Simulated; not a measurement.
# CH6B2O2: geometry optimisation in Python

What geometry does CH6B2O2 take? Wanted for CH6B2O2: a geometry optimisation. SMILES: COBBO.

Computed with an electronic-structure code through its Python package. Level of theory: PBE+D3(BJ)/6-31G*.

## (1) The system

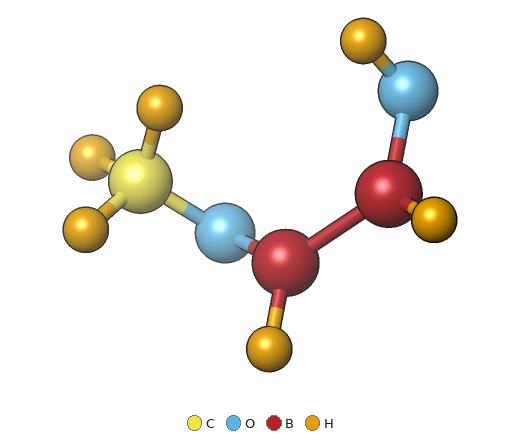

The starting structure, viewed from a chosen angle; carbon yellow, oxygen blue, boron red, hydrogen amber.

Input file ch6b2o2.xyz:

```xyz
11

C    -1.39720   -0.19340    0.89010
O    -0.19010   -0.75630    1.05290
B     0.82160    0.18850    0.59060
B     1.51420    0.12510   -0.95120
O     0.90850   -0.87350   -1.90660
H    -1.54720    0.79190    1.49160
H    -1.62550    0.06930   -0.19170
H    -2.18680   -0.84070    1.21760
H     1.32040    0.97930    1.40920
H     2.30040    0.85310   -1.26370
H     0.14700   -0.40040   -2.31820
```

## (2) Script

The input, opt.py:

```python
"""Relax the CH6B2O2 molecule."""

import itertools

import dft
from ase.data import atomic_numbers, covalent_radii
import numpy as np

BASIS_SET = "6-31G*"
FUNCTIONAL = "pbe"
VDW = "d3bj"


def main() -> None:
    mol = dft.Crystal.molecule_from_extxyz("ch6b2o2.xyz")

    calculation = mol.calculation().basis(gaussian=BASIS_SET).functional(FUNCTIONAL, dispersion=VDW)
    symbols = [site.symbol for site in mol.cartesian_sites]
    start = np.array([site.position_ang for site in mol.cartesian_sites], dtype=float)
    def progress(event):
        if event["event"] == "relax_step":
            row = event["data"]
            print(f"step {row['step']:3d}  E = {row['lagrangian_ev']:.6f} eV  largest force component {row['allowed_force_max_ev_ang']:.4f} eV/A")


    data = calculation.relax(force_tolerance=0.01).session().plan().execute(on_event=progress).report
    end = np.array(data["positions_ang"])

    for key in ("converged", "free_energy_ev", "reference_energy_ev", "n_frozen", "n_occupied", "n_virtual"):
        print(f"{key:22s} {data[key]}")

    # pairs closer than 1.2 times the sum of covalent radii, before or after
    radius = [covalent_radii[atomic_numbers[s]] for s in symbols]
    span = lambda where, i, j: np.linalg.norm(where[i] - where[j])
    bonded = [(i, j) for i, j in itertools.combinations(range(len(symbols)), 2) if min(span(start, i, j), span(end, i, j)) < 1.2 * (radius[i] + radius[j])]
    print("pair        before    after (A)")
    for i, j in bonded:
        print(f"{symbols[i]}{i}-{symbols[j]}{j}".ljust(10), f"{span(start, i, j):8.4f} {span(end, i, j):8.4f}")

    charges = data["charge_distribution"]
    dipole = np.array(charges["dipole_moment_e_ang"]) * 4.803205
    print("dipole (D): {:.3f} {:.3f} {:.3f}, length {:.3f}".format(*dipole, np.linalg.norm(dipole)))
    print("atom  Mulliken   Lowdin")
    for symbol, m, l in zip(symbols, charges["mulliken_charges_e"], charges["lowdin_charges_e"]):
        print(f"{symbol:4s} {m:9.3f} {l:8.3f}")
    with open("ch6b2o2_opt.xyz", "w") as handle:
        handle.write(f"{len(symbols)}\nrelaxed CH6B2O2\n")
        handle.writelines(f"{s:2s} {x:11.6f} {y:11.6f} {z:11.6f}\n" for s, (x, y, z) in zip(symbols, end))


if __name__ == "__main__":
    main()
```

## (3) The input behind the calls

The package turns the script's settings into the engine's input:

```yaml
crystal:
  periodic: [false, false, false]
  atoms:
    - { symbol: C, position_ang: [-1.3972, -0.1934, 0.8901] }
    - { symbol: O, position_ang: [-0.1901, -0.7563, 1.0529] }
    - { symbol: B, position_ang: [0.8216, 0.1885, 0.5906] }
    - { symbol: B, position_ang: [1.5142, 0.1251, -0.9512] }
    - { symbol: O, position_ang: [0.9085, -0.8735, -1.9066] }
    - { symbol: H, position_ang: [-1.5472, 0.7919, 1.4916] }
    - { symbol: H, position_ang: [-1.6255, 0.0693, -0.1917] }
    - { symbol: H, position_ang: [-2.1868, -0.8407, 1.2176] }
    - { symbol: H, position_ang: [1.3204, 0.9793, 1.4092] }
    - { symbol: H, position_ang: [2.3004, 0.8531, -1.2637] }
    - { symbol: H, position_ang: [0.147, -0.4004, -2.3182] }
basis:
  gaussian:
    orbitals: "6-31G*"
hamiltonian:
  xc: pbe
  dispersion: d3bj
relax:
  f_tol: 0.01
```

## (4) The run

The run is started by

```console
python opt.py
```

Log:

```text
step   1  E = -6571.882821 eV  largest force component 3.9175 eV/A
step   2  E = -6572.267144 eV  largest force component 2.5971 eV/A
step   3  E = -6572.637257 eV  largest force component 2.4070 eV/A
step   4  E = -6572.903181 eV  largest force component 2.8403 eV/A
step   5  E = -6573.380295 eV  largest force component 1.5444 eV/A
step   6  E = -6573.657526 eV  largest force component 0.8165 eV/A
step   7  E = -6573.926354 eV  largest force component 0.7749 eV/A
step   8  E = -6574.130876 eV  largest force component 0.8573 eV/A
step   9  E = -6574.275924 eV  largest force component 0.8061 eV/A
step  10  E = -6574.324708 eV  largest force component 0.9558 eV/A
step  11  E = -6574.269398 eV  largest force component 1.6999 eV/A
step  12  E = -6574.441665 eV  largest force component 0.3172 eV/A
step  13  E = -6574.465808 eV  largest force component 0.1161 eV/A
step  14  E = -6574.470850 eV  largest force component 0.0722 eV/A
step  15  E = -6574.471429 eV  largest force component 0.0303 eV/A
step  16  E = -6574.471814 eV  largest force component 0.0181 eV/A
step  17  E = -6574.471895 eV  largest force component 0.0030 eV/A
converged              True
free_energy_ev         -6574.471921356554
reference_energy_ev    -6574.303859721162
n_frozen               0
n_occupied             [19, 19]
n_virtual              [68, 68]
pair        before    after (A)
C0-O1        1.3418   1.4327
C0-H5        1.1641   1.1036
C0-H6        1.1364   1.1028
C0-H7        1.0723   1.1028
O1-B2        1.4594   1.3696
B2-B3        1.6914   1.7280
B2-H8        1.2427   1.2156
B3-O4        1.5089   1.3696
B3-H9        1.1161   1.2102
O4-H10       0.9865   0.9844
dipole (D): -3.083 -0.313 1.539, length 3.460
atom  Mulliken   Lowdin
C       -0.267   -0.204
O       -0.344    0.097
B        0.125   -0.259
B        0.131   -0.277
O       -0.485   -0.028
H        0.172    0.122
H        0.177    0.116
H        0.177    0.116
H       -0.050    0.007
H       -0.039    0.011
H        0.403    0.298
```

It took 55 s on 1 thread of Arm Neoverse V1, shared host; peak memory 0.2 GiB.

It wrote ch6b2o2_opt.xyz:

```xyz
11
relaxed CH6B2O2
C    -1.613830   -0.093782    0.972631
O    -0.527995   -0.178095    0.041824
B     0.699903    0.380868    0.277436
B     1.783034    0.099043   -1.039111
O     1.279552   -0.605549   -2.100117
H    -1.322131    0.482401    1.867495
H    -2.467949    0.394215    0.474170
H    -1.908964   -1.115385    1.264904
H     0.862956    0.974001    1.325933
H     2.938148    0.438084   -1.162834
H     0.342575   -0.832900   -1.901730
```

## (5) Size and end state of the run

From the engine's report, whether the script printed it or not:

```csv
item,value
SCF cycles in all,166
orbitals,87
total energy (eV),-6574.47192
```

## (6) Path of the relaxation

The steps of the relaxation:

| step | energy from step 1 (eV) | largest force component (eV/Å) |
| --- | --- | --- |
| 1 | 0.0000 | 3.9175 |
| 2 | -0.3843 | 2.5971 |
| 3 | -0.7544 | 2.4070 |
| 4 | -1.0204 | 2.8403 |
| 5 | -1.4975 | 1.5444 |
| 6 | -1.7747 | 0.8165 |
| 7 | -2.0435 | 0.7749 |
| 8 | -2.2481 | 0.8573 |
| 9 | -2.3931 | 0.8061 |
| 10 | -2.4419 | 0.9558 |
| 11 | -2.3866 | 1.6999 |
| 12 | -2.5588 | 0.3172 |
| 13 | -2.5830 | 0.1161 |
| 14 | -2.5880 | 0.0722 |
| 15 | -2.5886 | 0.0303 |
| 16 | -2.5890 | 0.0181 |
| 17 | -2.5891 | 0.0030 |

Step 1 is the start. Step 11 was tried and not accepted.

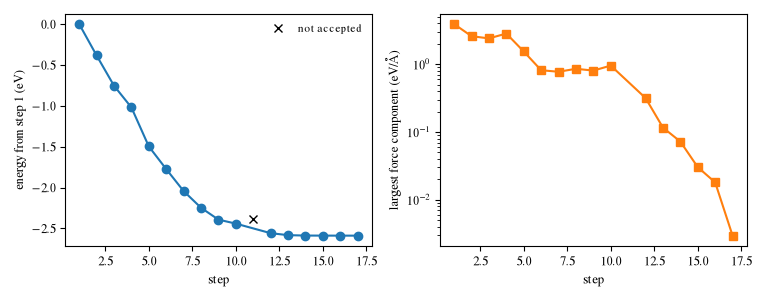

Energy and largest force along the relaxation.

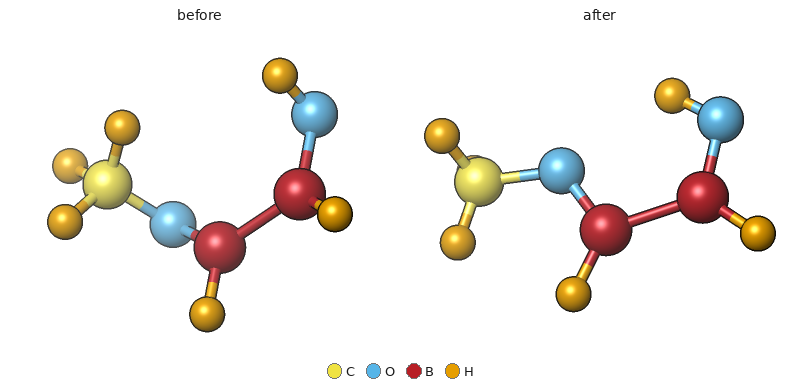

Before and after, at one scale.

Before: Bond lengths: C1–O2 1.342 Å, O2–B3 1.459 Å, B3–B4 1.691 Å, B4–O5 1.509 Å, C1–H6 1.164 Å, C1–H7 1.136 Å, C1–H8 1.072 Å, B3–H9 1.243 Å, B4–H10 1.116 Å, O5–H11 0.986 Å. Angles: C1–O2–B3 108.3°, O2–C1–H6 114.1°, O2–C1–H7 113.2°, O2–C1–H8 111.8°, H6–C1–H7 105.7°, H6–C1–H8 105.0°, H7–C1–H8 106.4°, O2–B3–B4 123.3°, O2–B3–H9 118.8°, B4–B3–H9 117.4°, B3–B4–O5 116.0°, B3–B4–H10 121.3°, O5–B4–H10 122.5°, B4–O5–H11 104.9°.

After: Bond lengths: C1–O2 1.433 Å, O2–B3 1.370 Å, B3–B4 1.728 Å, B4–O5 1.370 Å, C1–H6 1.104 Å, C1–H7 1.103 Å, C1–H8 1.103 Å, B3–H9 1.216 Å, B4–H10 1.210 Å, O5–H11 0.984 Å. Angles: C1–O2–B3 122.9°, O2–C1–H6 110.9°, O2–C1–H7 108.6°, O2–C1–H8 108.7°, H6–C1–H7 109.9°, H6–C1–H8 109.8°, H7–C1–H8 108.8°, O2–B3–B4 111.4°, O2–B3–H9 117.9°, B4–B3–H9 130.7°, B3–B4–O5 116.3°, B3–B4–H10 129.1°, O5–B4–H10 114.6°, B4–O5–H11 108.2°.

## (7) Results

```
                    quantity          value
                total energy  -6574.4719 eV
               dipole moment         3.46 D
     moves of the relaxation             15
               energy gained       2.589 eV
last largest force component    0.0030 eV/Å
```

The relaxation took 15 moves; the largest shift is 1.213 Å, of atom 2 (O). So large a move can change the bonding: the results belong to the relaxed structure. What to keep in mind:
- The end point is the stationary point reached from this start; no frequency run checks that it is a minimum, and the basis set is modest.
- The Löwdin charges here are taken after orthogonalising the functions within each atom; they differ from plain Löwdin charges, and their signs can be unphysical.
- Total less reference energy is the dispersion correction.
